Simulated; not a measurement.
# Calculations on C₂H₄O₂S

Part 1: Relaxation

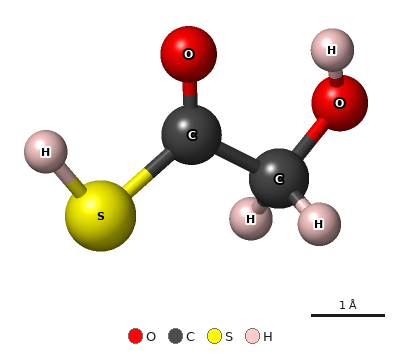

C₂H₄O₂S, before the relaxation. The picture is a ball-and-stick view, seen from a free direction.

The run was meant to prepare an end point of a later path (hydrogen shift) calculation, from a guessed geometry; whether the relaxed structure still is that end point isn't judged here.

Computed with RHF/STO-3G.

The input:
```yaml
crystal:
  periodic: [false, false, false]
  atoms:
    - { symbol: O, position_ang: [-0.5327, 1.4202, -0.2043] }
    - { symbol: C, position_ang: [-0.1677, 0.4536, 0.341] }
    - { symbol: S, position_ang: [0.0092, 0.4064, 2.0676] }
    - { symbol: C, position_ang: [0.3184, -0.7961, -0.4062] }
    - { symbol: O, position_ang: [-0.1488, -0.7932, -1.7871] }
    - { symbol: H, position_ang: [-0.4188, 1.6628, 2.2823] }
    - { symbol: H, position_ang: [1.36, -0.9037, -0.361] }
    - { symbol: H, position_ang: [-0.1802, -1.6642, 0.0565] }
    - { symbol: H, position_ang: [-0.151, 0.1679, -2.006] }
basis:
  gaussian: { orbitals: STO-3G }
hamiltonian:
  xc: hf
relax:
  f_tol: 0.02
  max_steps: 50
```

Run as
```bash
dft run input.yaml --threads 1 --pin off --max-ram 2048MiB --backend cpu --events-out ev --progress --plain --runs-dir out
```

Predict the outcome.

Answer. After 11 accepted moves (12 points after the start) the energy has fallen by 0.380 eV. The largest force component goes from 5 to 0.0099 eV/Å. The line search rejected the trial step at point 11 of the run, counted from 0. The largest moves after the best rigid fit, 0.22 Å, are those of O5 and H9. Largest moves by element: O 0.22 Å, H 0.22 Å, S 0.09 Å, C 0.04 Å. Among the contacts that change: O1–C2 1.168 → 1.220 Å, C4–H7 1.048 → 1.097 Å, C2–S3 1.736 → 1.775 Å, C4–O5 1.458 → 1.430 Å. Among the angles between lasting bonds that change: O5–C4–H8 104.7° → 110.7°, O1–C2–C4 123.0° → 118.9°, O1–C2–S3 121.2° → 124.9°. Among other motions, groups turn about C4–O5 by about 30°. Cost: 12 s on 1 thread of Arm Neoverse V1 (shared host), peak memory 0.11 GiB.

Final geometry:

```xyz
9

O    -0.6129    1.3780   -0.3108
C    -0.1407    0.4535    0.3295
S     0.0871    0.4506    2.0896
C     0.3054   -0.8328   -0.4250
O     0.0486   -0.6958   -1.8253
H    -0.4050    1.6753    2.2666
H     1.3740   -1.0007   -0.2397
H    -0.2364   -1.6939   -0.0143
H    -0.3317    0.2193   -1.8878
```

The end point in the same view:

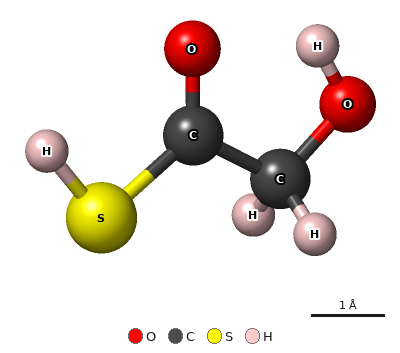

Limits of the set-up: Hartree-Fock leaves out electron correlation; STO-3G is a minimal basis, so the numbers are rough.

Part 2: Relaxation

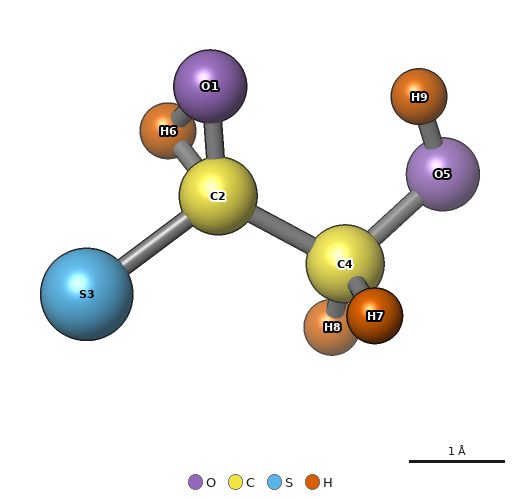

This is the input geometry for a relaxation of C2H4O2S. Style: ball-and-stick. Shown face on.

The run was meant to prepare an end point of a later path (hydrogen shift) calculation, from a guessed geometry; whether the relaxed structure still is that end point isn't judged here.

Computed with an electronic-structure code, RHF/STO-3G.

The input:
```yaml
crystal:
  periodic: [false, false, false]
  atoms:
    - { symbol: O, position_ang: [-0.5327, 1.4202, -0.2043] }
    - { symbol: C, position_ang: [-0.1677, 0.4536, 0.341] }
    - { symbol: S, position_ang: [0.0092, 0.4064, 2.0676] }
    - { symbol: C, position_ang: [0.3184, -0.7961, -0.4062] }
    - { symbol: O, position_ang: [-0.1488, -0.7932, -1.7871] }
    - { symbol: H, position_ang: [-1.18062, 0.85059, 0.40799] }
    - { symbol: H, position_ang: [1.36, -0.9037, -0.361] }
    - { symbol: H, position_ang: [-0.1802, -1.6642, 0.0565] }
    - { symbol: H, position_ang: [-0.151, 0.1679, -2.006] }
basis:
  gaussian: { orbitals: STO-3G }
hamiltonian:
  xc: hf
relax:
  f_tol: 0.02
  max_steps: 50
```

Run as
```bash
dft run input.yaml --threads 1 --pin off --max-ram 2048MiB --backend cpu --events-out ev --progress --plain --runs-dir out
```

> What does the optimiser find from here?

The atom that moves furthest after the best rigid fit is H6 (1.15 Å). Largest moves by element: H 1.15 Å, S 0.62 Å, C 0.34 Å, O 0.24 Å. Some distances before and after: C2–H6 1.090 → 1.916 Å, S3–H6 2.090 → 2.597 Å, O1–C2 1.168 → 1.384 Å, C2–S3 1.736 → 1.588 Å. Bonds break, among them: C2–H6 (1.09 → 1.92 Å). Bond angles that change, for instance: C2–O1–H6 58.4° → 106.5°, O1–C2–C4 123.0° → 107.3°, S3–C2–C4 115.4° → 127.8°. Among other motions, groups turn about O1–C2 by about 65°, C2–C4 by about 30°. After 15 accepted moves (16 points after the start) the energy has fallen by 716.0 kJ/mol. Largest force component: 20 eV/Å at the start, 0.012 eV/Å at the end. The line search rejected the trial step at point 15 of the run, counted from 0.

Step by step:

| step | E − E(0), kJ/mol | largest force component, eV/Å | note |
| --- | --- | --- | --- |
| 0 | 0.00 | 19.5864 |  |
| 1 | -354.59 | 6.4742 |  |
| 2 | -531.43 | 4.1232 |  |
| 3 | -630.02 | 2.7280 |  |
| 4 | -645.50 | 2.2981 |  |
| 5 | -675.50 | 1.5764 |  |
| 6 | -689.64 | 0.9913 |  |
| 7 | -694.96 | 2.2179 |  |
| 8 | -710.98 | 0.4138 |  |
| 9 | -713.99 | 0.2731 |  |
| 10 | -714.63 | 0.4056 |  |
| 11 | -715.24 | 0.2883 |  |
| 12 | -715.77 | 0.1364 |  |
| 13 | -715.91 | 0.0663 |  |
| 14 | -716.00 | 0.0755 |  |
| 15 | -715.99 | 0.0671 | rejected |
| 16 | -716.02 | 0.0115 |  |

The structure at the end:

```xyz
9

O    -0.5045    1.3044   -0.2358
C    -0.2342    0.1768    0.5204
S    -0.4981    0.0458    2.0806
C     0.3743   -0.8838   -0.4331
O    -0.3068   -0.9510   -1.6928
H    -0.8996    1.9680    0.3818
H     1.4397   -0.6457   -0.5698
H     0.3136   -1.8698    0.0347
H    -0.3578   -0.0033   -1.9774
```

The end point in the same view:

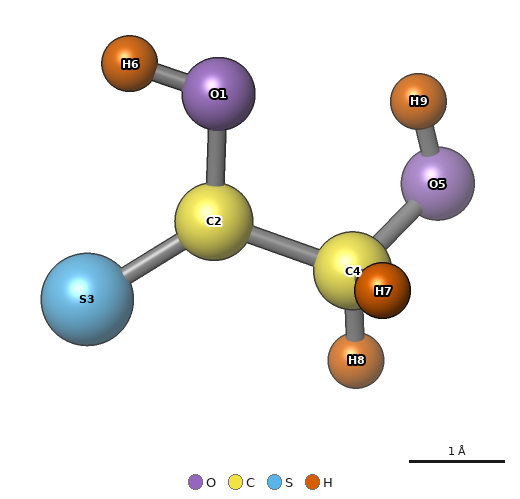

Limits of the set-up: Hartree-Fock leaves out electron correlation; STO-3G is a minimal basis, so the numbers are rough.

Part 3: Path

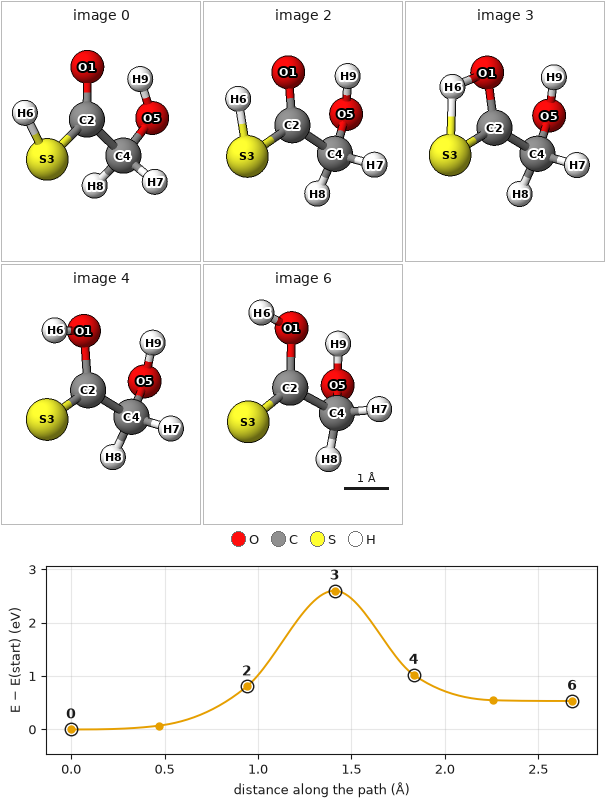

A search for the minimum-energy path of C2H4O2S by the nudged elastic band. Images are numbered from 0 (start) to 6 (end). The picture is a ball-and-stick view, seen from a free direction.

Theory: RHF/STO-3G. Run with 5 movable images; climbing image; force threshold 0.05 eV/Å; iteration limit 60; starting path through a guess of the saddle point.

> Describe the mechanism and the energy profile.

Forward barrier 2.60 eV, backward barrier 2.07 eV, with image 3 at the top; the reaction energy is +0.53 eV. A hydrogen atom shifts from one atom to another. Breaking: S3–H6 (1.33 → 1.59 at the top → 2.60 Å). Forming: O1–H6 (2.60 → 1.27 at the top → 0.99 Å). The band is converged.

Limits of the set-up: Hartree-Fock leaves out electron correlation; STO-3G is a minimal basis, so the numbers are rough.
